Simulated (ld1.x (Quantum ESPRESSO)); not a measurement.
# A PAW potential for cobalt, from input to tests

Aim: build the potential from the settings below, then test how well it stands in for the atom: other configurations, scattering, ghost states and the plane-wave cutoff that it needs.

Method: ld1.x (Quantum ESPRESSO) 7.5, PBE, scalar-relativistic.

## 1. The atom and the settings

Typed settings, in words:

* element: cobalt (Co, Z = 27)
* type: PAW
* frozen core: [Ne]
* valence charge: 17
* reference configuration: 3s2 3p6 3d7 4s2 4p0
* partial waves: 3s (bound): rcut 1.20, rcutus 1.50 bohr; 4s (bound): rcut 1.20, rcutus 1.50 bohr; 3p (bound): rcut 1.25, rcutus 1.60 bohr; 4p (bound, empty): rcut 1.25, rcutus 1.60 bohr; 3d (bound): rcut 0.75, rcutus 0.90 bohr; 3d channel at 0.4 Ry: rcut 0.75, rcutus 0.90 bohr
* local potential: all-electron potential smoothed inside 0.75 bohr (lloc = -1)
* core correction: Bessel-smoothed model core inside 0.40 bohr
* augmentation charge: BESSEL, radius 0.55 bohr

## 2. Generating the potential

Co.in reads:

```
 &input
   title='Co', zed=27., rel=1, dft='PBE', iswitch=3,
   config='[Ar] 3d7 4s2 4p0',
   nld=3, rlderiv=1.75, eminld=-10.0, emaxld=5.0, deld=0.04
 /
 &inputp
   pseudotype=3, lpaw=.true., tm=.true., lloc=-1, rcloc=0.75,
   nlcc=.true., new_core_ps=.true., rcore=0.40,
   which_augfun='BESSEL', rmatch_augfun=0.55,
   file_pseudopw='Co.UPF', file_wfcaegen='ae.wfc', file_wfcncgen='nc.wfc', file_beta='beta', file_chi='chi', file_wfcusgen='us.wfc'
 /
6
3S  1  0   2.00   0.00  1.20  1.50  0.0
4S  2  0   2.00   0.00  1.20  1.50  0.0
3P  2  1   6.00   0.00  1.25  1.60  0.0
4P  3  1   0.00   0.00  1.25  1.60  0.0
3D  3  2   7.00   0.00  0.75  0.90  0.0
3D  3  2   0.00   0.40  0.75  0.90  0.0
 &test
   configts(1)='3s2 3p6 3d7 4s2 4p0'
 /
```

Run with:

```bash
$ ld1.x < Co.in > Co.out
```

What the program wrote to Co.out (without the banner and most projector matrices):

```text
     Program LD1 v.7.5
     --------------------------- All-electron run ----------------------------

     Co
     scalar relativistic calculation

     atomic number is 27.00
     dft =PBE   lsd =0 sic =0 latt =0  beta=0.20 tr2=1.0E-14
     Exchange-correlation= PBE
                           (   1   4   3   4   0   0   0)
     mesh =1193 r(mesh) =  99.89935 a.u. xmin = -7.00 dx = 0.01250
     1 Ry =  13.60569312 eV, c = 137.03599908

     n l     nl                  e(Ry)          e(Ha)          e(eV)
     1 0     1S 1( 2.00)      -558.0826      -279.0413     -7593.1006
     2 0     2S 1( 2.00)       -66.0755       -33.0378      -899.0036
     2 1     2P 1( 6.00)       -56.5897       -28.2948      -769.9416
     3 0     3S 1( 2.00)        -7.5266        -3.7633      -102.4044
     3 1     3P 1( 6.00)        -4.8242        -2.4121       -65.6364
     3 2     3D 1( 7.00)        -0.6030        -0.3015        -8.2040
     4 0     4S 1( 2.00)        -0.4020        -0.2010        -5.4697
     4 1     4P 1( 0.00)        -0.0938        -0.0469        -1.2766

     final scf error:  8.6E-15 reached in  32 iterations

     Etot =   -2786.294851 Ry,   -1393.147426 Ha,  -37909.472698 eV

     Ekin =    2822.267919 Ry,    1411.133959 Ha,   38398.911213 eV
     Encl =   -6674.713191 Ry,   -3337.356595 Ha,  -90814.099355 eV
     Eh   =    1184.776043 Ry,     592.388022 Ha,   16119.699266 eV
     Exc  =    -118.625623 Ry,     -59.312811 Ha,   -1613.983821 eV

     normalization and overlap integrals

     s(1S/1S) =  1.000000  <r> =   0.0562  <r2> =    0.0042  r(max) =   0.0366
     s(2S/2S) =  1.000000  <r> =   0.2555  <r2> =    0.0770  r(max) =   0.2131
     s(2P/2P) =  1.000000  <r> =   0.2250  <r2> =    0.0622  r(max) =   0.1723
     s(3S/3S) =  1.000000  <r> =   0.7736  <r2> =    0.6913  r(max) =   0.6648
     s(3P/3P) =  1.000000  <r> =   0.8160  <r2> =    0.7864  r(max) =   0.6816
     s(3D/3D) =  1.000000  <r> =   1.0711  <r2> =    1.5569  r(max) =   0.6648
     s(4S/4S) =  1.000000  <r> =   2.8937  <r2> =    9.7888  r(max) =   2.3202
     s(4P/4P) =  1.000000  <r> =   4.4224  <r2> =   23.7598  r(max) =   3.2517

     ------------------------ End of All-electron run ------------------------

     --------------------- Generating PAW atomic setup --------------------

      Generating local potential from pseudized AE potential:
      Matching radius rcloc =   0.7500

      Local pseudo, rcloc= 0.744 Estimated cut-off energy=    44.41 Ry

      Computing core charge for nlcc:

       r > 0.40 : true rho core
      Core charge pseudized with two Bessel functions
      Integrated core pseudo-charge :   6.38
      Wfc-us  3S rcutus= 1.498  Estimated cut-off energy=    25.00 Ry
      Wfc-us  4S rcutus= 1.498  Estimated cut-off energy=    51.63 Ry
      Wfc-us  3P rcutus= 1.615  Estimated cut-off energy=    33.22 Ry
      Wfc-us  4P rcutus= 1.615  Estimated cut-off energy=    63.04 Ry
      Wfc-us  3D rcutus= 0.909  Estimated cut-off energy=   136.91 Ry
      Wfc-us  3D rcutus= 0.909  Estimated cut-off energy=   140.36 Ry

     Required augmentation: BESSEL   radius:    0.550000
     Suggested rho cutoff for augmentation: 326.91 Ry

     Estimated PAW energy = -376.116601 Ryd

     The PAW screened D coefficients
     8.21891     9.30899     0.00000     0.00000     0.00000     0.00000
     9.30899     6.60740     0.00000     0.00000     0.00000     0.00000
     0.00000     0.00000    -2.42359     1.41250     0.00000     0.00000
     0.00000     0.00000     1.41250     0.89205     0.00000     0.00000
     0.00000     0.00000     0.00000     0.00000    -1.23237    -0.87705
     0.00000     0.00000     0.00000     0.00000    -0.87705    -0.62024

     The PAW descreened D coefficients (US)
    15.40399    -6.21610     0.00000     0.00000     0.00000     0.00000
    -6.21610    -6.67679     0.00000     0.00000     0.00000     0.00000
     0.00000     0.00000    31.83455    -4.83753     0.00000     0.00000
     0.00000     0.00000    -4.83753    -6.27711     0.00000     0.00000
     0.00000     0.00000     0.00000     0.00000     5.77620     4.41230
     0.00000     0.00000     0.00000     0.00000     4.41230     3.36922

     ------------------- End of pseudopotential generation -------------------

     [... the all-electron block is printed once more ...]


     Computing logarithmic derivative in   1.75143
     Computing logarithmic derivative in   1.75143
     Computing the partial wave expansion
     R is outside the sphere for l=    0 j= 0.00
     R is outside the sphere for l=    0 j= 0.00
     R is outside the sphere for l=    1 j= 0.00
     R is outside the sphere for l=    1 j= 0.00
     R is outside the sphere for l=    2 j= 0.00
     R is outside the sphere for l=    2 j= 0.00

     ---------------------- Testing the pseudopotential ----------------------

     Co
     scalar relativistic calculation

     atomic number is 27.00   valence charge is 17.00
     dft = SLA  PW   PBX  PBC   lsd =0 sic =0 latt =0  beta=0.20 tr2=1.0E-14
     mesh =1193 r(mesh) =  99.89935 xmin = -7.00 dx = 0.01250

     n l     nl             e AE (Ry)        e PS (Ry)    De AE-PS (Ry)
     1 0     3S   1( 2.00)       -7.52658       -7.52652       -0.00006
     2 1     3P   1( 6.00)       -4.82419       -4.82411       -0.00008
     3 2     3D   1( 7.00)       -0.60298       -0.60293       -0.00005
     2 0     4S   1( 2.00)       -0.40202       -0.40202        0.00000
     3 1     4P   1( 0.00)       -0.09383       -0.09383       -0.00000

     eps = 3.2E-15  iter = 33

     Etot =   -2786.294851 Ry,   -1393.147426 Ha,  -37909.472698 eV
     Etotps =  -376.116484 Ry,    -188.058242 Ha,   -5117.325455 eV

     Ekin =     327.570590 Ry,     163.785295 Ha,    4456.824921 eV
     Encl =    -836.233780 Ry,    -418.116890 Ha,  -11377.540196 eV
     Ehrt =     251.172595 Ry,     125.586297 Ha,    3417.377247 eV
     Ecxc =    -118.625888 Ry,     -59.312944 Ha,   -1613.987428 eV
     (Ecc =     -31.761746 Ry,     -15.880873 Ha,    -432.140576 eV)

     ---------------------- End of pseudopotential test ----------------------
```

Wall time 2.7 s (1 thread of Neoverse-V1, shared host). This counts the later configuration tests of the new file too.

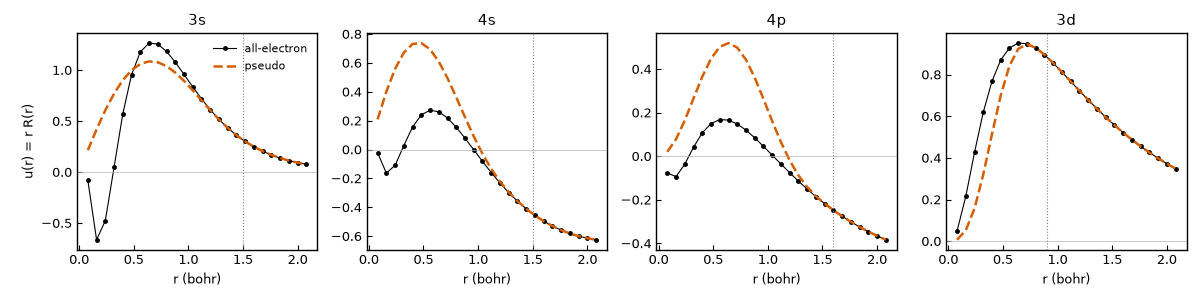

Bound waves of the atom and their pseudo partners (3s, 4s, 4p, 3d), with the matching radii dotted. The curves join 26 sampled radii, too few to resolve the innermost nodes.

## 3. Transferability test

Co.test.in reads:

```
 &input
   title='Co', zed=27., rel=1, dft='PBE', iswitch=2,
   config='[Ar] 3d7 4s2 4p0'
 /
 &test
   file_pseudo='Co.UPF', nconf=8,
   configts(1)='3s2 3p6 3d7 4s2 4p0',
   configts(2)='3s2 3p6 3d7 4s1 4p0',
   configts(3)='3s2 3p6 3d7 4s0 4p0',
   configts(4)='3s2 3p6 3d6 4s0 4p0',
   configts(5)='3s2 3p6 3d6 4s2 4p1',
   configts(6)='3s2 3p6 3d7 4s1.5 4p0',
   configts(7)='3s2 3p6 3d8 4s1 4p0',
   configts(8)='3s2 3p6 3d7 4s0 4p1'
 /
```

Run with:

```bash
$ ld1.x < Co.test.in > Co.test.out
```

Co.test.out, the pseudopotential blocks:

```text
     ---------------------- Testing the pseudopotential ----------------------

     Co
     scalar relativistic calculation

     atomic number is 27.00   valence charge is 17.00
     dft =SLA  PW   PBX  PBC   lsd =0 sic =0 latt =0  beta=0.20 tr2=1.0E-14
     mesh =1193 r(mesh) =  99.89935 xmin = -7.00 dx = 0.01250

     n l     nl             e AE (Ry)        e PS (Ry)    De AE-PS (Ry)
     1 0     3S   1( 2.00)       -7.52658       -7.52652       -0.00006
     2 1     3P   1( 6.00)       -4.82419       -4.82411       -0.00008
     3 2     3D   1( 7.00)       -0.60298       -0.60293       -0.00005
     2 0     4S   1( 2.00)       -0.40202       -0.40202        0.00000
     3 1     4P   1( 0.00)       -0.09383       -0.09383       -0.00000

     eps = 5.2E-15  iter = 22

     Etot =   -2786.294851 Ry,   -1393.147426 Ha,  -37909.472698 eV
     Etotps =  -376.116482 Ry,    -188.058241 Ha,   -5117.325432 eV

     Ekin =     327.570728 Ry,     163.785364 Ha,    4456.826797 eV
     Encl =    -836.233921 Ry,    -418.116960 Ha,  -11377.542105 eV
     Ehrt =     251.172605 Ry,     125.586302 Ha,    3417.377378 eV
     Ecxc =    -118.625893 Ry,     -59.312947 Ha,   -1613.987503 eV
     (Ecc =     -31.761746 Ry,     -15.880873 Ha,    -432.140576 eV)

     ---------------------- End of pseudopotential test ----------------------
```

7 tests gave no usable energy difference (3s2 3p6 3d7 4s1 4p0; 3s2 3p6 3d7 4s0 4p0; 3s2 3p6 3d6 4s0 4p0; 3s2 3p6 3d6 4s2 4p1; others); the test run stopped with "negative rho".

## 4. Logarithmic derivatives

Taken from the files of the generation run. The phase is arctan(r·u′/u) with u = r·R, unwrapped, with energies in Ry. A pole is an energy at which the radial function vanishes at the test radius. The pseudo phase is shifted by a multiple of π to meet the all-electron one at the reference energy. Levels narrower than the energy grid can be missing from the poles. Left out: s, p, where the overlap operator is not positive , so their phases aren't trusted. The last column is the largest difference on the grid between −1 and +1 Ry.

```tsv
channel	radius (bohr)	reference (Ry)	poles AE	poles PS	window around the reference with phases within 0.05 rad (Ry)	largest difference near zero (rad)
d	1.75	-0.60	0.03	0.03	the whole range	0.000
```

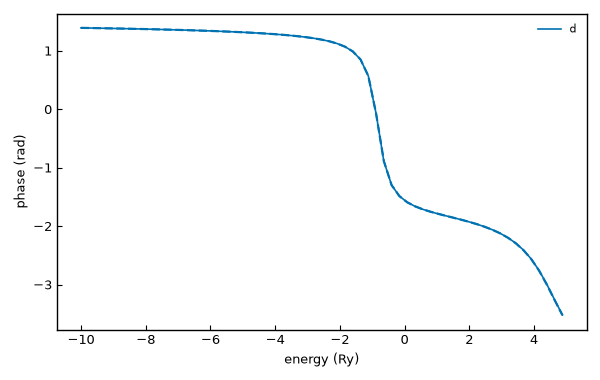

Phases by channel: all-electron solid, pseudo dashed.

## 5. Cutoff and ghost test in a Bessel basis

This step uses the generator's waves and projectors in a separate script. Basis: spherical Bessel functions vanishing at 20 bohr, q² up to the cutoff; potential fixed at the reference.

No cutoffs are read. The overlap operator is not positive in s, p (lowest eigenvalue -1.565), so the test is not defined there. The ghost test is not conclusive.

## 6. Summary of results

| quantity | value |
| --- | --- |
| cutoffs | not determined |
| bound ghosts | not determined |
| configuration tests | no usable energy difference |
| largest phase difference near zero energy, channels read | 0.000 rad |
| lowest eigenvalue of the overlap (Bessel basis) | -1.565 (p) |

**Reading.** The overlap operator is not positive definite in s, p, so a plane-wave run would break down once the basis is large enough. The test run broke off, so later configurations gave nothing; no test gave an energy difference. No cutoffs are read. Ghosts could not be judged. Near zero energy the phases of the channels with partial waves that could be evaluated agree within 0.001 rad. These are tests on the free atom; a crystal test is still owed.
